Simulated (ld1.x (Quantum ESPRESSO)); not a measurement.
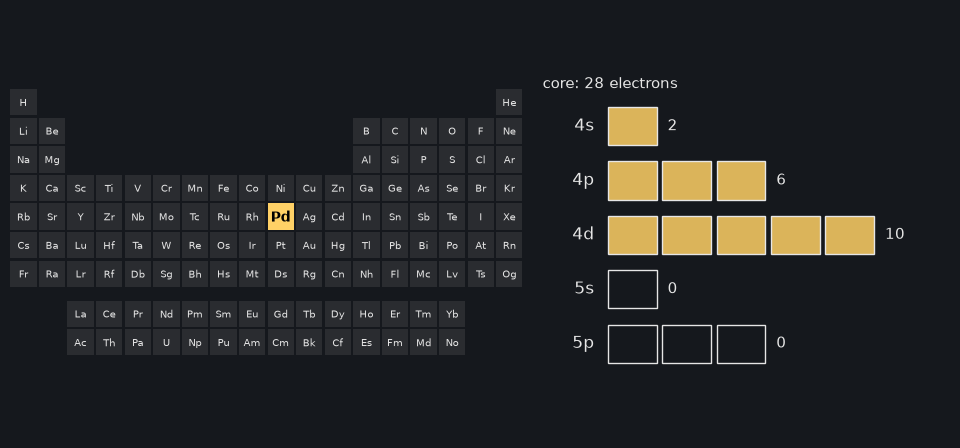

*Left, the place of palladium in the periodic table; right, the valence shells of the reference configuration: a box for each of the 2l + 1 orbitals, shaded by the share of the shell that is filled, with the electron count at the right. The shells are those of the unaltered input.*

## Pseudopotential generation, with input and output: Pd

- system: palladium (Pd, Z = 46), core [Ar] 3d10, reference valence 4s2 4p6 4d10 5s0 5p0, valence charge 18. (This line and the method describe the unaltered input from which the odd one was made.)
- method: TM semilocal potential, PBE, scalar-relativistic, made with ld1.x (Quantum ESPRESSO) 7.5

The input:
```
 &input
   title='Pd', zed=46., rel=1, dft='PBE', iswitch=3,
   config='[Kr] 4d10 5s0 5p0',
   nld=3, rlderiv=2.00, eminld=-8.0, emaxld=5.0, deld=0.04
 /
 &inputp
   pseudotype=1, zval=7.5, tm=.true., lloc=2,
   nlcc=.true.,
   file_pseudopw='Pd.pp', file_wfcaegen='ae.wfc', file_wfcncgen='nc.wfc'
 /
3
4S  1  0   2.00   0.00  1.00  1.00  0.0
4P  2  1   6.00   0.00  1.60  1.60  0.0
4D  3  2  10.00   0.00  1.85  1.85  0.0
 &test
   configts(1)='4s2 4p6 4d10 5s0 5p0'
 /
```

Hardware: 1 CPU thread, shared host.

Run as:
```bash
ld1.x < Pd.in > Pd.out
```

Log:
```
     Program LD1 v.7.5

 %%%%%%%%%%%%%%%%%%%%%%%%%%%%%%%%%%%%%%%%%%%%%%%%%%%%%%%%%%%%%%%%%%%%%%%%%%%%%%
     Error in routine ld1_readin (1):
     supplied (  7.50) and calculated ( 18.00) valence charge do not match
 %%%%%%%%%%%%%%%%%%%%%%%%%%%%%%%%%%%%%%%%%%%%%%%%%%%%%%%%%%%%%%%%%%%%%%%%%%%%%%

     stopping ...
```

Outcome:

| quantity | value |
| --- | --- |
| outcome | refused by the program |

Diagnosis:

One thing in this input was made wrong on purpose: valence charge typed as zval=7.5. The generator stopped with the message “ld1_readin: supplied (  7.50) and calculated ( 18.00) valence charge do not match”.

The calculation behind this lasted 0.01 s of wall time on one thread (processor not recorded).
